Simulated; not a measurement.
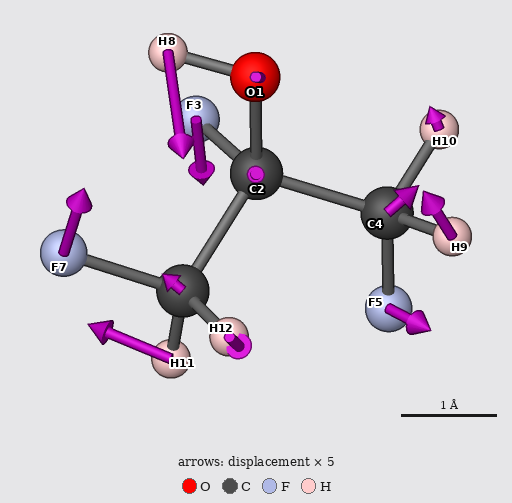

A relaxation of C$_{3}$H$_{5}$F$_{3}$O (coarse preliminary run). The starting structure is drawn; purple arrows show the displacements, 5 times their true length. The two geometries are superimposed by the best rigid fit.

Style: ball-and-stick. Shown at a tilt.

The start comes from a force field.

Computed with RKS PBE-D4/def2-SVP.

Input file:
```yaml
crystal:
  periodic: [false, false, false]
  atoms:
    - {symbol: O, position_ang: [-0.045000, -1.674600, 0.389000]}
    - {symbol: C, position_ang: [-0.212600, -0.332400, -0.190300]}
    - {symbol: F, position_ang: [-0.785800, -0.515500, -1.433700]}
    - {symbol: C, position_ang: [-1.063900, 0.541800, 0.650000]}
    - {symbol: F, position_ang: [-1.138200, 1.805500, 0.177200]}
    - {symbol: C, position_ang: [1.164800, 0.327500, -0.340000]}
    - {symbol: F, position_ang: [2.002300, -0.534700, -1.036600]}
    - {symbol: H, position_ang: [0.377800, -2.129300, -0.334800]}
    - {symbol: H, position_ang: [-0.825300, 0.562700, 1.745800]}
    - {symbol: H, position_ang: [-2.162400, 0.156700, 0.630400]}
    - {symbol: H, position_ang: [1.105700, 1.252900, -0.872300]}
    - {symbol: H, position_ang: [1.659600, 0.484300, 0.649400]}
basis:
  gaussian: {orbitals: def2-SVP}
hamiltonian: {xc: pbe, dispersion: d4}
relax: {f_tol: 0.03, max_steps: 200}
```

Run as
```bash
dft run in.yaml --threads 2 --pin off --events-out ev --progress --plain --max-ram 32768MiB --backend cpu
```

### Which element moves most?

Hydrogen: up to 0.31 Å, against 0.20 Å for fluorine.

### Describe the change and its energy.

After 6 geometry steps the energy has fallen by 45.7 kJ/mol. The largest force component goes from 3.6 to 0.027 eV/Å. The largest move after the best rigid fit is that of H8, 0.31 Å. Largest moves by element: H 0.31 Å, F 0.20 Å, O 0.18 Å, C 0.09 Å. Some distances before and after: O1–C2 1.471 → 1.377 Å, C4–H10 1.164 → 1.111 Å, C2–C4 1.482 → 1.525 Å, C6–H11 1.069 → 1.108 Å. Bond angles that change, for instance: C2–C4–H9 116.3° → 109.5°, H9–C4–H10 102.9° → 109.4°, F5–C4–H10 104.6° → 110.0°. Among other motions, groups turn about O1–C2 by about 30°.
